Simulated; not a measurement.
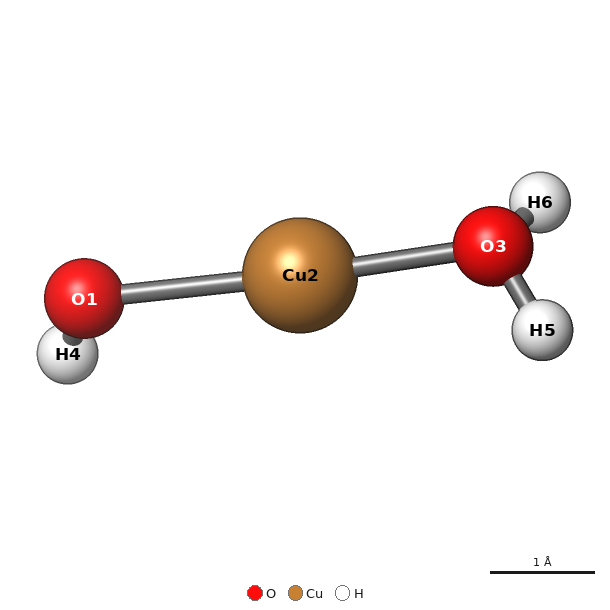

Simulated data, not a measurement (program: the program).

Atoms carry their numbers in the input. Charge 0, singlet. Geometry: moved along internal coordinates away from the minimum.

What is the geometry at O3?

O3 has 3 neighbours (Cu2 at 1.94, H5 at 0.96, H6 at 0.90 Å); the arrangement is trigonal pyramidal.

How are the neighbours of atom 2 arranged?

Cu2 has 2 neighbours (O1 at 2.13, O3 at 1.94 Å); the arrangement is linear.

What is the geometry at O1?

O1 has 2 neighbours (Cu2 at 2.13, H4 at 0.96 Å); the arrangement is bent.

Cost: the PBE-D4/def2-TZVPP run behind this (6 atoms in its input) took 1.1 s of wall time on 4 threads (processor not recorded). The program was a development build.
